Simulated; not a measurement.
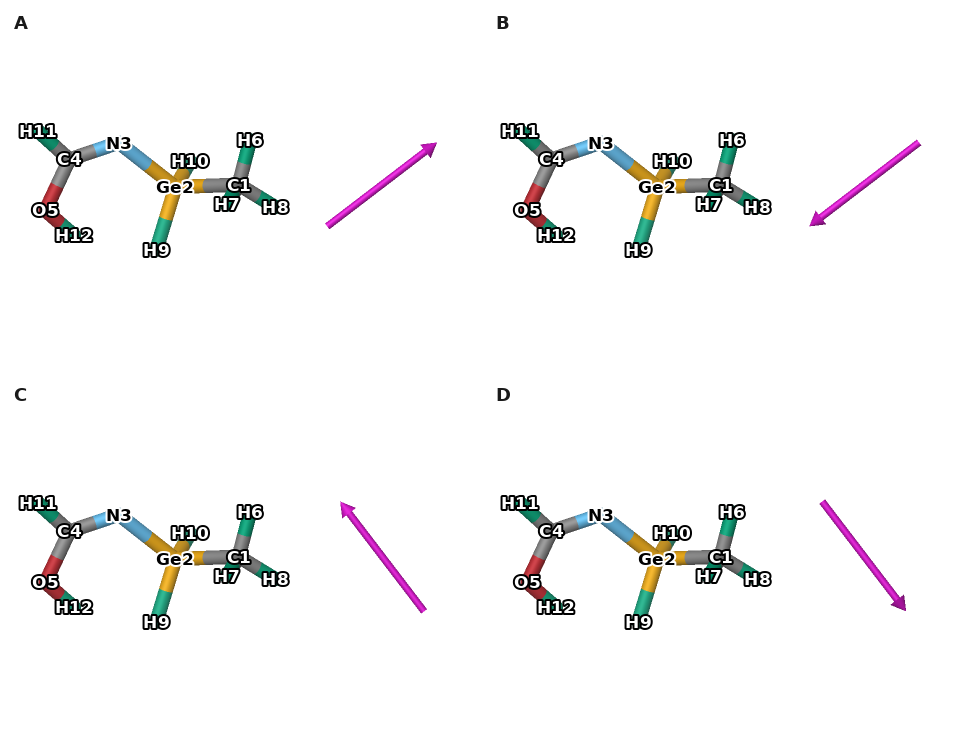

The same molecule four times, each with an arrow. The computed structure is the end point of a PBE-D4/def2-SVP optimisation. No frequency run is at hand to confirm it as a minimum. Method: RKS PBE-D4/def2-SVP.

Which arrow points along the dipole moment, from the negative to the positive end?

D. The dipole moment is 1.56 D; it points from the side of H11 to the side of H8 (the outermost atoms at the two ends).

The run behind this (12 atoms in its input) took 27 s (wall time) on 4 threads of Arm Neoverse V1. The host was shared, so the time is rough. The program was a development build.
